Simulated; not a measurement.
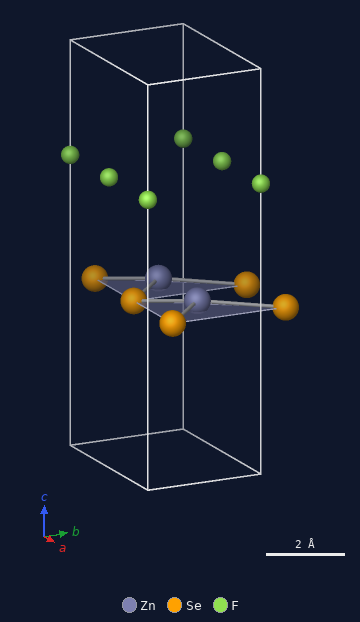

**Figure 1.** The structure (polyhedral view of the 2 × 1 repeat of the cell, with the vacuum cut short, seen slightly off an axis; polyhedra are completed across the faces of the cell). An atom can appear more than once, as a periodic image.

Single-point calculation, with input and output: ZnSeF (part 1 of 2)

The run: single-point calculation of ZnSeF (slab, 3 atoms in the cell). Method and program: DFT, PBE, dispersion d3bj, plane waves, PAW, PAW set soft_1, spin-polarised.

Some settings of this run were made unusual or wrong on purpose.

### The program's output
```
Warning: basis.ecutwfc = 120 eV is below the records' recommended 420 eV, and the density's cutoff is lower with it unless basis.ecutrho_ratio is high enough to keep the records' density cutoff: compare with a run at a higher cutoff
Engine: dft, x86_64-unknown-linux-gnu
Pseudopotentials: kind: paw
Pseudopotential: Zn, paw, valence charge 12, recommended cutoff 420 eV (normal), [file]
Pseudopotential: Se, paw, valence charge 16, recommended cutoff 420 eV (normal), [file]
Pseudopotential: F, paw, valence charge 7, recommended cutoff 420 eV (normal), [file]
Functional definition: PBE
  parameter kappa = 0.804
  parameter beta = 0.06672455060314922
  exchange = pbe_x(kappa = kappa, mu = beta*pi^2/3)
  correlation = pbe_c(beta = beta)
Crystal: 3 atoms, lattice volume = 251.286 Å³
Basis set: ecut = 120 eV, 775 PW (Γ), exchange–correlation on 30×30×128 points (8 copies of the dense FFT grid, shifted against one another)
Bands: 22, of which v1, the nominal top of the filled ones, is band 18 counted from 1 (17 counted from 0)
Symmetry: 6 space group operations
k-points: 12 of 81 (time reversal used)
Non-local potential: Zn, projectors of the file, l = 0: 2, l = 1: 2, l = 2: 3, l = 3: 1
Non-local potential: Se, projectors of the file, l = 0: 2, l = 1: 2, l = 2: 3, l = 3: 1
Non-local potential: F, projectors of the file, l = 0: 2, l = 1: 2, l = 2: 1
PAW form: soft (Blöchl's): semilocal exchange-correlation on the pseudo side does not see the compensation charge
PAW one-centre angular grid: Zn, 590 points (default); XC on 64 Gauss nodes
PAW one-centre angular grid: Se, 590 points (default); XC on 64 Gauss nodes
PAW one-centre angular grid: F, 110 points (default); XC on 64 Gauss nodes
Starting moments: Σ|m| = 1 μB on 1 of 3 sites
Initial wavefunctions: pseudopotential atomic-orbital guess
Functional: x = pbe(κ = 0.804, μ = 0.2195149727645171), c = pbe(β = 0.06672455060314922)
```

Run time: the run behind this (3 atoms in its input) took 2.1 s of wall time on one thread of AMD EPYC 9R45 (Zen 5), with a peak memory of 0.31 GiB. Launch command: `dft run input.yaml --threads 1 --pin off --max-ram 3072MiB --backend cpu --events-out ev --progress --plain --runs-dir out`. The host was shared, and the program was a development build.
